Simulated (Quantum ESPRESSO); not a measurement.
## Strain and the band edges of Ag3SF (invented, antiperovskite type)

Aim: how do the band edges of Ag3SF (invented, antiperovskite type) move and split under small strains? The cell was relaxed beforehand at this level; its volume lies 53.2 % under that of the starting entry.

Main program and level: Quantum ESPRESSO 7.5; DFT PBEsol, scalar-relativistic, plane waves, GBRV ultrasoft pseudopotentials.

### 1. The starting structure

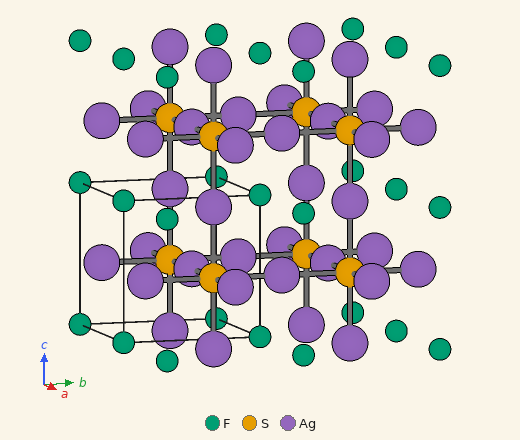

Start, viewed slightly off an axis; fluorine teal, sulfur orange, silver purple. 2×2×2 cells are drawn. Some periodic images of atoms are drawn too.

### 2. Ground state

The self-consistent density of the unstrained cell, on which its band runs build.

scf.in reads:

```
&control
   calculation = 'scf'
   prefix = 'x'
   outdir = './tmp'
   pseudo_dir = './pseudo'
   tprnfor = .true.
   tstress = .true.
/
&system
   ibrav = 0
   nat = 5
   ntyp = 3
   ecutwfc = 45.0
   ecutrho = 270.0
   occupations = 'smearing'
   smearing = 'mv'
   degauss = 0.02
/
&electrons
   conv_thr = 1.0d-12
   mixing_beta = 0.7
   electron_maxstep = 100
/
ATOMIC_SPECIES
 F      18.9984  F.upf
 S      32.0600  S.upf
 Ag    107.8682  Ag.upf
CELL_PARAMETERS angstrom
     4.643419268    0.000000000    0.000000000
     0.000000000    4.643419268    0.000000000
     0.000000000    0.000000000    4.643419268
ATOMIC_POSITIONS crystal
 F      0.000000000   0.000000000   0.000000000
 S      0.500000000   0.500000000   0.500000000
 Ag     0.500000000   0.500000000   0.000000000
 Ag     0.500000000   0.000000000   0.500000000
 Ag     0.000000000   0.500000000   0.500000000
K_POINTS automatic
 6 6 6 0 0 0
```

Command:

```
> OMP_NUM_THREADS=1 mpirun -n 4 pw.x -nk 4 -in scf.in > scf.out
```

Log:

```text
Program PWSCF v.7.5

     This program is part of the open-source Quantum ESPRESSO suite
     for quantum simulation of materials; please cite
         "P. Giannozzi et al., J. Phys.:Condens. Matter 21 395502 (2009);
         "P. Giannozzi et al., J. Phys.:Condens. Matter 29 465901 (2017);
         "P. Giannozzi et al., J. Chem. Phys. 152 154105 (2020);
     in publications or presentations arising from this work. More details at

[...]
Computing stress (Cartesian axis) and pressure

          total   stress  (Ry/bohr**3)                   (kbar)     P=       -0.02
  -0.00000011   0.00000000   0.00000000           -0.02        0.00        0.00
   0.00000000  -0.00000011   0.00000000            0.00       -0.02        0.00
   0.00000000   0.00000000  -0.00000011            0.00        0.00       -0.02

     Writing all to output data dir ./tmp/x.save/ :
     XML data file, charge density, pseudopotentials, collected wavefunctions

   JOB DONE.
[key lines of the parts left out:]
!    total energy              =    -959.08727437 Ry
the Fermi energy is     9.2201 ev
convergence has been achieved in  17 iterations
```

It took 26 s on 4 MPI ranks of Arm Neoverse V1, shared host; peak memory 0.13 GiB.

This step gave:

```
free energy                  : -13049.0471 eV
energy per atom              : -2609.8094 eV
volume per atom              : 20.02 Å³
pressure                     : -0.002 GPa
gap on the ground-state mesh : 1.626 eV
```

At this level the gap is 1.63 eV on the k-mesh of the self-consistent run, which can miss the band edges.

### 3. Effective masses

The curvature is taken from levels at small steps around each extremum, in 13 directions and at two step lengths.

bands.in reads:

```
&control
  verbosity = 'high'
   calculation = 'bands'
   prefix = 'x'
   outdir = './tmp'
   pseudo_dir = './pseudo'
/
&system
  nbnd = 46
   ibrav = 0
   nat = 5
   ntyp = 3
   ecutwfc = 45.0
   ecutrho = 270.0
   occupations = 'smearing'
   smearing = 'mv'
   degauss = 0.02
/
&electrons
  diago_full_acc = .true.
  diago_thr_init = 1.0d-9
   conv_thr = 1.0d-12
   mixing_beta = 0.7
   electron_maxstep = 100
/
ATOMIC_SPECIES
 F      18.9984  F.upf
 S      32.0600  S.upf
 Ag    107.8682  Ag.upf
CELL_PARAMETERS angstrom
     4.643419268    0.000000000    0.000000000
     0.000000000    4.643419268    0.000000000
     0.000000000    0.000000000    4.643419268
ATOMIC_POSITIONS crystal
 F      0.000000000   0.000000000   0.000000000
 S      0.500000000   0.500000000   0.500000000
 Ag     0.500000000   0.500000000   0.000000000
 Ag     0.500000000   0.000000000   0.500000000
 Ag     0.000000000   0.500000000   0.500000000
K_POINTS crystal
 212
   0.000000000  0.000000000  0.000000000 1
   0.005912185  0.000000000  0.000000000 1
   0.000000000  0.005912185  0.000000000 1
   0.000000000  0.000000000  0.005912185 1
   0.004180546  0.004180546  0.000000000 1
   0.004180546 -0.004180546  0.000000000 1
   0.004180546  0.000000000  0.004180546 1
   0.004180546  0.000000000 -0.004180546 1
      [... 204 more points cut here ...]
```

Command:

```
> OMP_NUM_THREADS=1 mpirun -n 4 pw.x -nk 4 -in bands.in > bands.out
```

Log:

```text
[banner, memory and clock lines left out]
Program PWSCF v.7.5

     Atomic positions and unit cell read from directory:
     ./tmp/x.save/

     Message from routine setup:
     using ibrav=0 with symmetry is DISCOURAGED, use correct ibrav instead

     G-vector sticks info

     bravais-lattice index     =            0
     lattice parameter (alat)  =       8.7748  a.u.
     unit-cell volume          =     675.6321 (a.u.)^3
     number of atoms/cell      =            5
     number of atomic types    =            3
     number of electrons       =        70.00
[...]
k = 0.0000 0.0059 0.0000 (  3407 PWs)   bands (ev):

[...]
15.9186  18.1006  18.1006  18.1008  19.5420  19.5444

          k = 0.0000 0.0000 0.0059 (  3407 PWs)   bands (ev):

[...]
15.9186  18.1006  18.1006  18.1008  19.5420  19.5444

     [... levels at further points cut ...]
          k = 0.0341-0.5341-0.5341 (  3449 PWs)   bands (ev):

[...]
5.1524   5.1671   5.2798   5.3456   5.5864   6.5930   6.6120   7.2772
     7.5667   8.1083   8.1354  10.6641  10.7934  14.4223  14.4337  14.9987
    14.9996  17.2788  17.4641  18.7066  18.7692  19.9855

     XML data file, pseudopotentials, collected wavefunctions
```

Elapsed: 92 s, on 4 MPI ranks; peak memory 0.09 GiB.

This step gave:

| Quantity | Value |
| --- | --- |
| gap | 1.626 eV |
| least direct gap at the extrema | 2.432 eV |

Principal masses from central differences at 0.008 and 0.03 1/Å; none where several bands meet, where no mass tensor could be fitted or where the gap at the point is too small for a parabola; 0.04 and 0.08 1/Å away from Γ, extrapolated to zero step, since the plane-wave count jumps with k. Band extrema:

| band | point | k1 | k2 | k3 | valleys in the zone | degeneracy | E - E_VBM (eV) | direct gap there (eV) | m1 (m_e) | m2 (m_e) | m3 (m_e) | DOS mass of one valley (m_e) | conductivity mass (m_e) | non-parabolicity (1/eV) |
| --- | --- | --- | --- | --- | --- | --- | --- | --- | --- | --- | --- | --- | --- | --- |
| conduction | Γ | 0 | 0 | 0 | 1 | 1 | 1.626 | 2.463 | 0.394 | 0.394 | 0.394 | 0.394 | 0.394 | - |
| conduction | X | 0 | 0 | -0.5 | 3 | 1 | 2.396 | 3.089 | 0.499 | 0.499 | 23.1 | 1.79 | 0.74 | - |
| conduction | M | 0 | -0.5 | -0.5 | 3 | 1 | 2.432 | 2.432 | 0.207 | 0.207 | 0.72 | 0.314 | 0.272 | - |
| valence | M | 0 | -0.5 | -0.5 | 3 | 2 | 0 | 2.432 | - | - | - | - | - | - |

The refined gap is 1.626 eV, within a few meV of the value on the ground-state mesh.

### 4. Ground state of the strained cell: uniform, +1 %

Uniform scaling of the cell gives the volume potentials and the stiffness against it.

The cell differs from the one that the last finished run ended in (a 4.643 → 4.690 Å, b 4.643 → 4.690 Å, c 4.643 → 4.690 Å).

Changes to scf.in since step 2:

```diff
@@ -19,3 +19,3 @@
 &electrons
-   conv_thr = 1.0d-12
+   conv_thr = 1.0d-10
    mixing_beta = 0.7
@@ -28,5 +28,5 @@
 CELL_PARAMETERS angstrom
-     4.643419268    0.000000000    0.000000000
-     0.000000000    4.643419268    0.000000000
-     0.000000000    0.000000000    4.643419268
+     4.689853461    0.000000000    0.000000000
+     0.000000000    4.689853461    0.000000000
+     0.000000000    0.000000000    4.689853461
 ATOMIC_POSITIONS crystal
@@ -38,2 +38,2 @@
 K_POINTS automatic
- 6 6 6 0 0 0
+ 4 4 4 0 0 0
```

Command:

```
> OMP_NUM_THREADS=1 mpirun -n 4 pw.x -nk 4 -in scf.in > scf.out
```

Log:

```text
[banner, memory and clock lines left out]
Program PWSCF v.7.5

     Message from routine setup:
     using ibrav=0 with symmetry is DISCOURAGED, use correct ibrav instead

     G-vector sticks info

     bravais-lattice index     =            0
     lattice parameter (alat)  =       8.8625  a.u.
     unit-cell volume          =     696.1045 (a.u.)^3
     number of atoms/cell      =            5
     number of atomic types    =            3
[...]
Total force =     0.000000     Total SCF correction =     0.000000

     Computing stress (Cartesian axis) and pressure

          total   stress  (Ry/bohr**3)                   (kbar)     P=      -17.47
  -0.00011879   0.00000000   0.00000000          -17.47        0.00        0.00
   0.00000000  -0.00011879   0.00000000            0.00      -17.47        0.00
   0.00000000   0.00000000  -0.00011879            0.00        0.00      -17.47

     XML data file, charge density, pseudopotentials, collected wavefunctions
[key lines of the parts left out:]
!    total energy              =    -959.08679325 Ry
the Fermi energy is     8.6944 ev
convergence has been achieved in  16 iterations
```

Run time: 18 s. Hardware: 4 MPI ranks; peak memory 0.17 GiB.

A gap read on the k-mesh alone can miss the band edges.

### 5. Strained cell: uniform, +1 %

The levels at the band extrema in this cell.

bands.in reads:

```
&control
  verbosity = 'high'
   calculation = 'bands'
   prefix = 'x'
   outdir = './tmp'
   pseudo_dir = './pseudo'
/
&system
  nbnd = 43
   ibrav = 0
   nat = 5
   ntyp = 3
   ecutwfc = 45.0
   ecutrho = 270.0
   occupations = 'smearing'
   smearing = 'mv'
   degauss = 0.02
/
&electrons
  diago_full_acc = .true.
  diago_thr_init = 1.0d-9
   conv_thr = 1.0d-10
   mixing_beta = 0.7
   electron_maxstep = 100
/
ATOMIC_SPECIES
 F      18.9984  F.upf
 S      32.0600  S.upf
 Ag    107.8682  Ag.upf
CELL_PARAMETERS angstrom
     4.689853461    0.000000000    0.000000000
     0.000000000    4.689853461    0.000000000
     0.000000000    0.000000000    4.689853461
ATOMIC_POSITIONS crystal
 F      0.000000000   0.000000000   0.000000000
 S      0.500000000   0.500000000   0.500000000
 Ag     0.500000000   0.500000000   0.000000000
 Ag     0.500000000   0.000000000   0.500000000
 Ag     0.000000000   0.500000000   0.500000000
K_POINTS crystal
 4
   0.000000000  0.000000000  0.000000000 1
   0.000000000  0.500000000  0.500000000 1
   0.500000000  0.000000000  0.500000000 1
   0.500000000  0.500000000  0.000000000 1
```

Command:

```
> OMP_NUM_THREADS=1 mpirun -n 4 pw.x -nk 4 -in bands.in > bands.out
```

Log:

```text
[banner, memory and clock lines left out]
Program PWSCF v.7.5

     Atomic positions and unit cell read from directory:
     ./tmp/x.save/

     Message from routine setup:
     using ibrav=0 with symmetry is DISCOURAGED, use correct ibrav instead

     G-vector sticks info

     bravais-lattice index     =            0
     lattice parameter (alat)  =       8.8625  a.u.
     unit-cell volume          =     696.1045 (a.u.)^3
     number of atoms/cell      =            5
     number of atomic types    =            3
     number of electrons       =        70.00
[...]
3.5530   4.0082   4.0082   4.0082   4.1828   4.1828   4.4213   4.4213
[...]
15.3858  17.5451  17.5451

          k = 0.0000 0.5000 0.5000 (  3556 PWs)   bands (ev):

[...]
14.4173  16.8195  17.0707

          k = 0.5000 0.0000 0.5000 (  3556 PWs)   bands (ev):

[...]
14.4173  16.8195  17.0707

          k = 0.5000 0.5000 0.0000 (  3556 PWs)   bands (ev):

[...]
4.8075   4.8075   4.8965   4.9323   5.1936   6.2255   6.2255   6.8133
     7.1945   7.7049   7.7049  10.2026  10.2518  14.0148  14.0148  14.4173
    14.4173  16.8195  17.0707

     XML data file, pseudopotentials, collected wavefunctions
```

The job ended after 2.8 s (4 MPI ranks; peak memory 0.17 GiB; 11 s of CPU time).

From the highest filled level of the list; bands 1 to 35 are filled. Levels at the listed points:

| k1 | k2 | k3 | band 33 (eV) | band 34 (eV) | band 35 (eV) | band 36 (eV) | band 37 (eV) | band 38 (eV) |
| --- | --- | --- | --- | --- | --- | --- | --- | --- |
| 0 | 0 | 0 | -0.7572 | -0.7572 | -0.7572 | 1.484 | 3.657 | 3.657 |
| 0 | 0.5 | 0.5 | -0.5104 | 0 | 0 | 2.498 | 2.547 | 6.31 |
| 0.5 | 0 | 0.5 | -0.5104 | 0 | 0 | 2.498 | 2.547 | 6.31 |
| 0.5 | 0.5 | 0 | -0.5104 | 0 | 0 | 2.498 | 2.547 | 6.31 |

### 6. Ground state of the strained cell: uniform, -1 %

The opposite sign, so that central differences cancel the even orders.

The cell differs from the one that the last finished run ended in (a 4.690 → 4.597 Å, b 4.690 → 4.597 Å, c 4.690 → 4.597 Å).

Changes to scf.in since step 4:

```diff
@@ -28,5 +28,5 @@
 CELL_PARAMETERS angstrom
-     4.689853461    0.000000000    0.000000000
-     0.000000000    4.689853461    0.000000000
-     0.000000000    0.000000000    4.689853461
+     4.596985075    0.000000000    0.000000000
+     0.000000000    4.596985075    0.000000000
+     0.000000000    0.000000000    4.596985075
 ATOMIC_POSITIONS crystal
```

Command:

```
> OMP_NUM_THREADS=1 mpirun -n 4 pw.x -nk 4 -in scf.in > scf.out
```

Log:

```text
[banner, memory and clock lines left out]
Program PWSCF v.7.5

     Message from routine setup:
     using ibrav=0 with symmetry is DISCOURAGED, use correct ibrav instead

     G-vector sticks info

     bravais-lattice index     =            0
     lattice parameter (alat)  =       8.6870  a.u.
     unit-cell volume          =     655.5652 (a.u.)^3
     number of atoms/cell      =            5
     number of atomic types    =            3
[...]
Total force =     0.000000     Total SCF correction =     0.000000

     Computing stress (Cartesian axis) and pressure

          total   stress  (Ry/bohr**3)                   (kbar)     P=       21.47
   0.00014592   0.00000000   0.00000000           21.47        0.00        0.00
   0.00000000   0.00014592   0.00000000            0.00       21.47        0.00
   0.00000000   0.00000000   0.00014592            0.00        0.00       21.47

     XML data file, charge density, pseudopotentials, collected wavefunctions
[key lines of the parts left out:]
!    total energy              =    -959.08488203 Ry
the Fermi energy is     9.7444 ev
convergence has been achieved in  15 iterations
```

Elapsed: 16 s, on 4 MPI ranks; peak memory 0.17 GiB; 65 s of CPU time.

The run ends at a pressure of 2.15 GPa.

### 7. Strained cell: uniform, -1 %

Changes to bands.in since step 5:

```diff
@@ -30,5 +30,5 @@
 CELL_PARAMETERS angstrom
-     4.689853461    0.000000000    0.000000000
-     0.000000000    4.689853461    0.000000000
-     0.000000000    0.000000000    4.689853461
+     4.596985075    0.000000000    0.000000000
+     0.000000000    4.596985075    0.000000000
+     0.000000000    0.000000000    4.596985075
 ATOMIC_POSITIONS crystal
```

Command:

```
> OMP_NUM_THREADS=1 mpirun -n 4 pw.x -nk 4 -in bands.in > bands.out
```

Log:

```text
[banner, memory and clock lines left out]
Program PWSCF v.7.5

     Atomic positions and unit cell read from directory:
     ./tmp/x.save/

     Message from routine setup:
     using ibrav=0 with symmetry is DISCOURAGED, use correct ibrav instead

     G-vector sticks info

     bravais-lattice index     =            0
     lattice parameter (alat)  =       8.6870  a.u.
     unit-cell volume          =     655.5652 (a.u.)^3
     number of atoms/cell      =            5
     number of atomic types    =            3
     number of electrons       =        70.00
[...]
4.1546   4.6876   4.6876   4.6876   4.8630   4.8630   5.1268   5.1268
[...]
16.4739  18.6832  18.6832

          k = 0.0000 0.5000 0.5000 (  3348 PWs)   bands (ev):

[...]
15.4076  17.9169  18.3434

          k = 0.5000 0.0000 0.5000 (  3348 PWs)   bands (ev):

[...]
15.4076  17.9169  18.3434

          k = 0.5000 0.5000 0.0000 (  3348 PWs)   bands (ev):

[...]
5.5381   5.5381   5.6619   5.7089   6.0032   7.0078   7.0078   7.7612
     7.9753   8.6047   8.6047  10.9694  11.2609  15.2095  15.2095  15.4076
    15.4076  17.9169  18.3434

     XML data file, pseudopotentials, collected wavefunctions
```

Elapsed: 2.7 s, on 4 MPI ranks; peak memory 0.17 GiB.

From the highest filled level of the list; bands 1 to 35 are filled. Levels at the listed points:

| k1 | k2 | k3 | band 33 (eV) | band 34 (eV) | band 35 (eV) | band 36 (eV) | band 37 (eV) | band 38 (eV) |
| --- | --- | --- | --- | --- | --- | --- | --- | --- |
| 0 | 0 | 0 | -0.9247 | -0.9247 | -0.9247 | 1.782 | 3.82 | 3.82 |
| 0 | 0.5 | 0.5 | -0.6294 | 0 | 0 | 2.365 | 2.656 | 6.605 |
| 0.5 | 0 | 0.5 | -0.6294 | 0 | 0 | 2.365 | 2.656 | 6.605 |
| 0.5 | 0.5 | 0 | -0.6294 | 0 | 0 | 2.365 | 2.656 | 6.605 |

### 8. Ground state of the strained cell: along z, +1 %

A stretch along z lowers the symmetry: it can split degenerate edges and shift valleys on the z axis against those on x and y.

The cell differs from the one that the last finished run ended in (a 4.597 → 4.643 Å, b 4.597 → 4.643 Å, c 4.597 → 4.690 Å).

Changes to scf.in since step 6:

```diff
@@ -28,5 +28,5 @@
 CELL_PARAMETERS angstrom
-     4.596985075    0.000000000    0.000000000
-     0.000000000    4.596985075    0.000000000
-     0.000000000    0.000000000    4.596985075
+     4.643419268    0.000000000    0.000000000
+     0.000000000    4.643419268    0.000000000
+     0.000000000    0.000000000    4.689853461
 ATOMIC_POSITIONS crystal
```

Command:

```
> OMP_NUM_THREADS=1 mpirun -n 4 pw.x -nk 4 -in scf.in > scf.out
```

Log:

```text
[banner, memory and clock lines left out]
Program PWSCF v.7.5

     Message from routine setup:
     using ibrav=0 with symmetry is DISCOURAGED, use correct ibrav instead

     G-vector sticks info

     bravais-lattice index     =            0
     lattice parameter (alat)  =       8.7748  a.u.
     unit-cell volume          =     682.3885 (a.u.)^3
     number of atoms/cell      =            5
     number of atomic types    =            3
[...]
Total force =     0.000000     Total SCF correction =     0.000000

     Computing stress (Cartesian axis) and pressure

          total   stress  (Ry/bohr**3)                   (kbar)     P=       -5.78
  -0.00001250   0.00000000   0.00000000           -1.84        0.00        0.00
   0.00000000  -0.00001250   0.00000000            0.00       -1.84        0.00
   0.00000000   0.00000000  -0.00009283            0.00        0.00      -13.66

     XML data file, charge density, pseudopotentials, collected wavefunctions
[key lines of the parts left out:]
!    total energy              =    -959.08715939 Ry
the Fermi energy is     9.0332 ev
convergence has been achieved in  16 iterations
```

Run time: 25 s. Hardware: 4 MPI ranks; peak memory 0.17 GiB.

The run ends at a pressure of -0.58 GPa.

### 9. Strained cell: along z, +1 %

Changes to bands.in since step 7:

```diff
@@ -30,5 +30,5 @@
 CELL_PARAMETERS angstrom
-     4.596985075    0.000000000    0.000000000
-     0.000000000    4.596985075    0.000000000
-     0.000000000    0.000000000    4.596985075
+     4.643419268    0.000000000    0.000000000
+     0.000000000    4.643419268    0.000000000
+     0.000000000    0.000000000    4.689853461
 ATOMIC_POSITIONS crystal
```

Command:

```
> OMP_NUM_THREADS=1 mpirun -n 4 pw.x -nk 4 -in bands.in > bands.out
```

Log:

```text
[banner, memory and clock lines left out]
Program PWSCF v.7.5

     Atomic positions and unit cell read from directory:
     ./tmp/x.save/

     Message from routine setup:
     using ibrav=0 with symmetry is DISCOURAGED, use correct ibrav instead

     G-vector sticks info

     bravais-lattice index     =            0
     lattice parameter (alat)  =       8.7748  a.u.
     unit-cell volume          =     682.3885 (a.u.)^3
     number of atoms/cell      =            5
     number of atomic types    =            3
     number of electrons       =        70.00
[...]
3.7676   4.2251   4.2282   4.2282   4.3737   4.4304   4.6241   4.6775
[...]
15.7635  17.8855  17.9312

          k = 0.0000 0.5000 0.4950 (  3500 PWs)   bands (ev):

[...]
14.7911  17.1269  17.4862

          k = 0.5000 0.0000 0.4950 (  3500 PWs)   bands (ev):

[...]
14.7911  17.1269  17.4862

          k = 0.5000 0.5000 0.0000 (  3476 PWs)   bands (ev):

[...]
5.0336   5.0422   5.1882   5.2303   5.4406   6.4851   6.4851   7.1508
     7.4435   7.9958   7.9958  10.4135  10.5541  14.4461  14.4461  14.6736
    14.6736  17.2237  17.5322

     XML data file, pseudopotentials, collected wavefunctions
```

It took 2.8 s on 4 MPI ranks; peak memory 0.17 GiB.

From the highest filled level of the list; bands 1 to 35 are filled. Levels at the listed points:

| k1 | k2 | k3 | band 33 (eV) | band 34 (eV) | band 35 (eV) | band 36 (eV) | band 37 (eV) | band 38 (eV) |
| --- | --- | --- | --- | --- | --- | --- | --- | --- |
| 0 | 0 | 0 | -0.8252 | -0.8236 | -0.8236 | 1.566 | 3.658 | 3.738 |
| 0 | 0.5 | 0.5 | -0.5599 | -0.0273 | 0 | 2.46 | 2.584 | 6.334 |
| 0.5 | 0 | 0.5 | -0.5599 | -0.0273 | 0 | 2.46 | 2.584 | 6.334 |
| 0.5 | 0.5 | 0 | -0.566 | -0.0137 | -0.0137 | 2.404 | 2.545 | 6.437 |

[end of part 1 of 2]

[Launcher and loader lines and one remark on files are left out of these logs.]

[Logs are printed without paths, hosts, clocks, repeated set-up lines and the standing remarks that a program may print on its own settings, such as how far it seeks lower states.]

[Hosts, paths, dates, database ids (printed as entryN), source tags and the programs' standing remarks are cut or masked in the printed files.]
